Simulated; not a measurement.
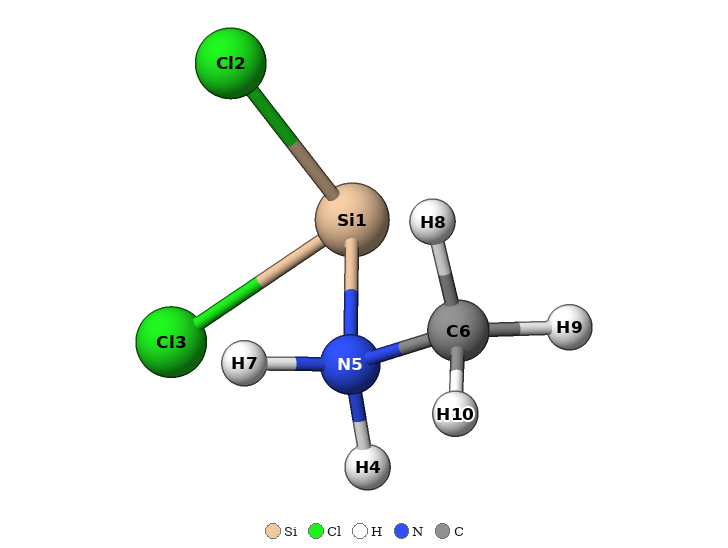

Harmonic vibrations computed with RKS PBE0-D4/def2-TZVP at a stationary point of the same level.

> How many imaginary frequencies does it have?

A minimum: no imaginary frequency, and the lowest mode lies at 84 cm⁻¹.

> List the wavenumbers.

24 modes: 84, 136, 160, 179, 250, 265, 418, 439, 486, 696, 1014, 1048, 1063, 1249, 1330, 1449, 1495, 1504, 1622, 3073, 3155, 3171, 3474, 3553 cm⁻¹.

Timing: the PBE0-D4/def2-TZVP vibrational analysis behind this (10 atoms in its input) took 40 s on 8 threads of AMD EPYC 9R45. The host was shared with other jobs. The program was a development build.
